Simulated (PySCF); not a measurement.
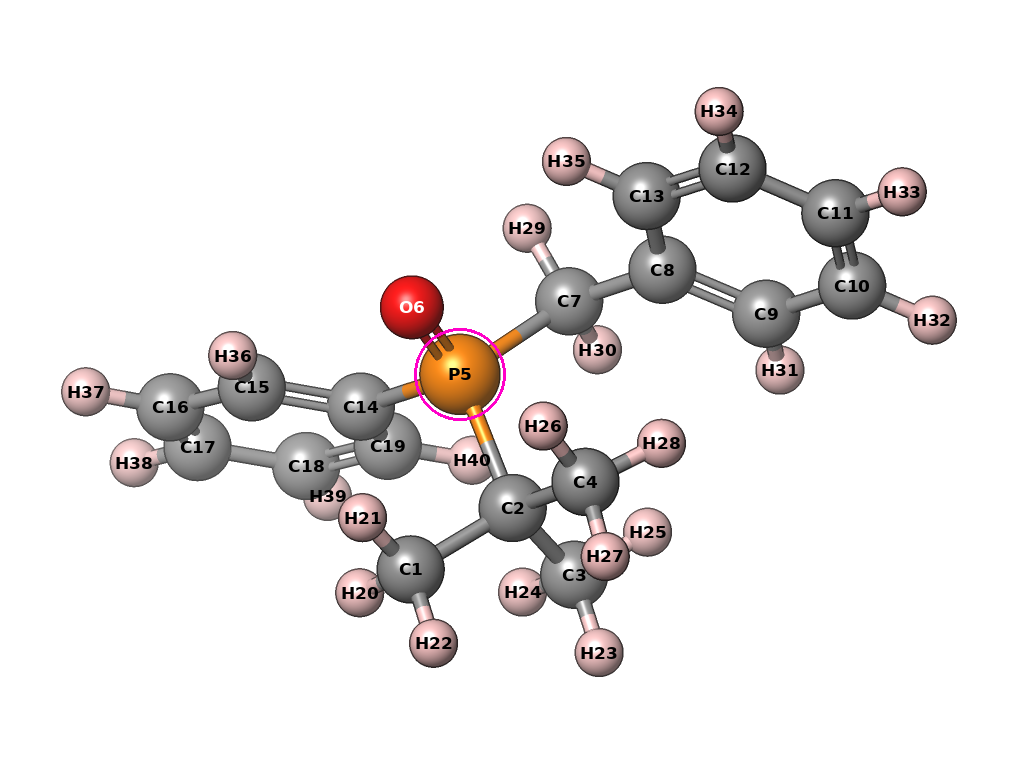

Distant atoms are faded towards the background colour. Circles mark the stereogenic atoms. The computed structure is the end point of a GFN2-xTB optimisation. No frequency run is at hand to confirm it as a minimum.

### What are the Cahn–Ingold–Prelog descriptors?

P5: S (priorities O6 > C14 > C2 > C7).

### Give a SMILES with the stereochemistry.

CC(C)(C)[P@@](=O)(Cc1ccccc1)c1ccccc1

The KT3/pcSseg-1 NMR shielding run behind this (40 atoms in its input) needed 50 s of wall time on one thread of Arm Neoverse V2, with a peak memory of 0.63 GiB. The host was shared with other jobs, which can slow a run.
